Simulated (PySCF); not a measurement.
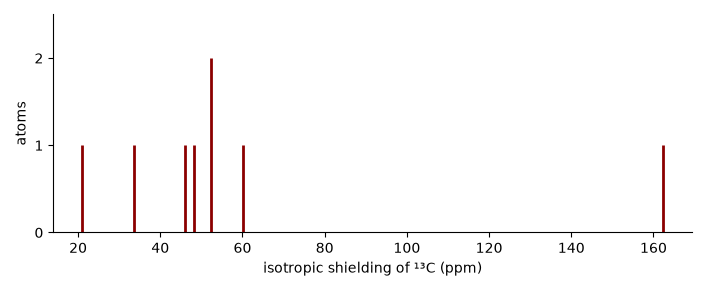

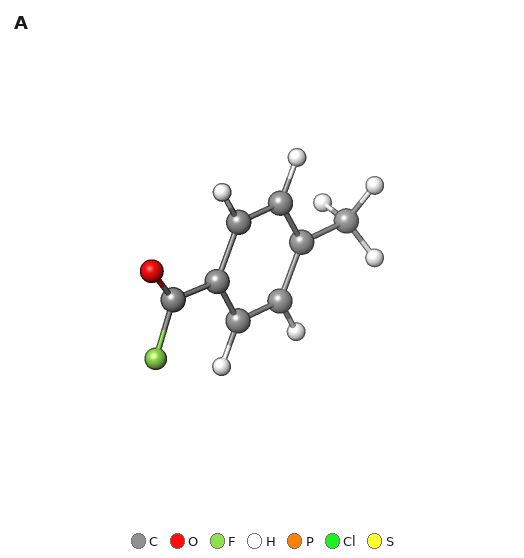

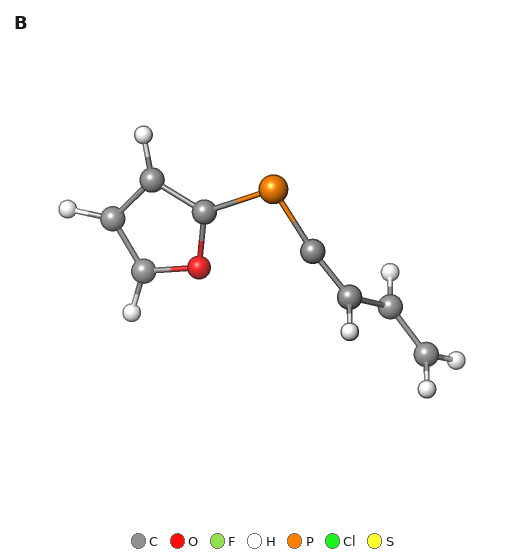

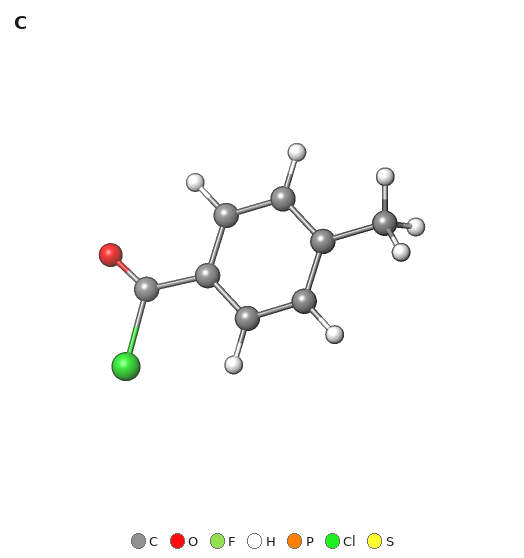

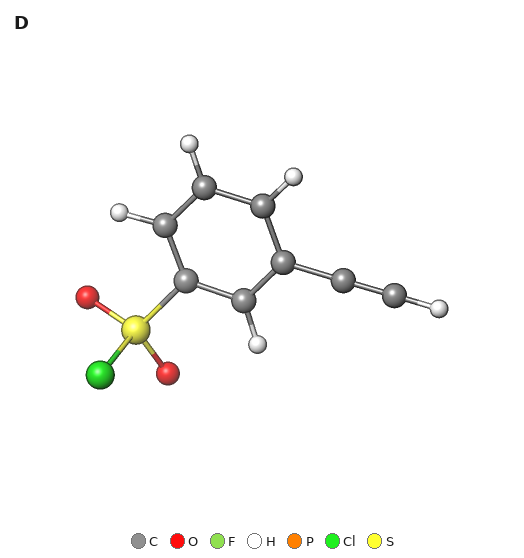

The sticks are computed shieldings of one of the molecules, for one fixed geometry (GFN2-xTB) with near-equal lines merged to their mean. Low shielding means a high chemical shift. Method: GIAO PBE0/pcSseg-1 NMR shielding, non-relativistic, gas phase (PySCF 2.14.0).

### Match the spectrum to a structure.

A, `Cc1ccc(C(=O)F)cc1`. Its 8 C atoms give lines at 21.0, 33.7, 46.1, 48.2, 52.2 (2 atoms), 60.1, 162.3 ppm.

The geometry is semi-empirical. Around P such bond lengths and angles can be off by a tenth of an ångström or more and by several degrees, and values that hang on the shape move with them.

Cost: 4 timed runs behind this (PBE0/pcSseg-1 NMR shielding; inputs of 17 atoms) took 1.9 to 3 min of wall time each, on one thread (processor not recorded).
